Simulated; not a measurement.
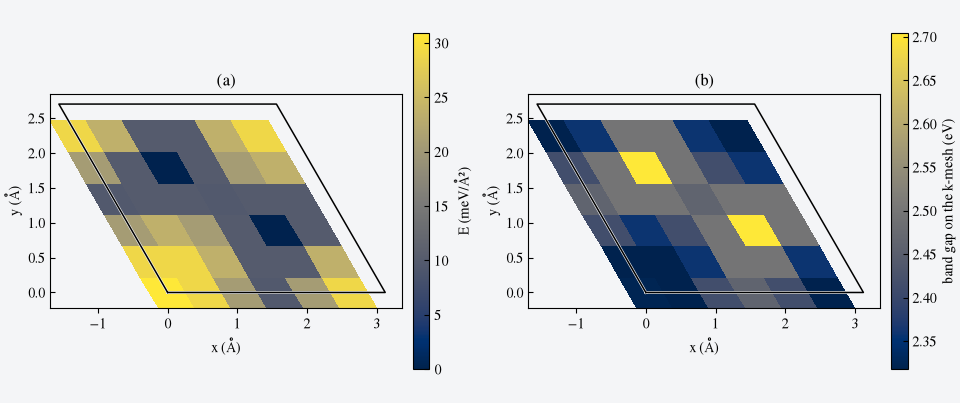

A bilayer of two AlN sheets of the honeycomb type (4 atoms in the cell). The upper layer of a bilayer is slid over the lower one; relaxed at each slide: the heights of all atoms; the origin of the map has Al3 above Al1. Places are given modulo a cell vector. The map is drawn in real space over the plane of the slide. The grid has 6 × 6 points; 7 points were computed and 29 follow by symmetry. All energies are given in meV/Å² relative to the lowest grid point. The relaxed layer distance jumps between some neighbouring points. The calculation used an electronic-structure code, DFT PBE+D3(BJ), scalar-relativistic, plane waves, PAW. Settings: cutoff 420 eV, k-mesh 9×9×1, gaussian smearing 0.05 eV, no spin polarisation.

Panel (a) is the energy; panel (b) is the computed band gap on the k-mesh, in eV.

Drawn: one coloured cell a grid point, the outline of one cell of the plane.

Question: How does the band gap on the k-mesh vary over the map, and what is it at the lowest grid point?

Answer: It runs from 2.32 eV at (0/6, 1/6) of the cell vectors to 2.70 eV at (2/6, 4/6) of the cell vectors. At the lowest grid point, (2/6, 4/6) of the cell vectors, it is 2.70 eV.

The run behind this (4 atoms in its input) took 4.1 min of wall time on one thread of Intel Xeon Platinum 8259CL (Skylake/Cascade Lake). Command: `dft run input.yaml --threads 1 --pin off --max-ram 3072MiB --backend cpu --events-out ev --progress --plain --runs-dir out`. The host was shared with other jobs. The program was a development build.
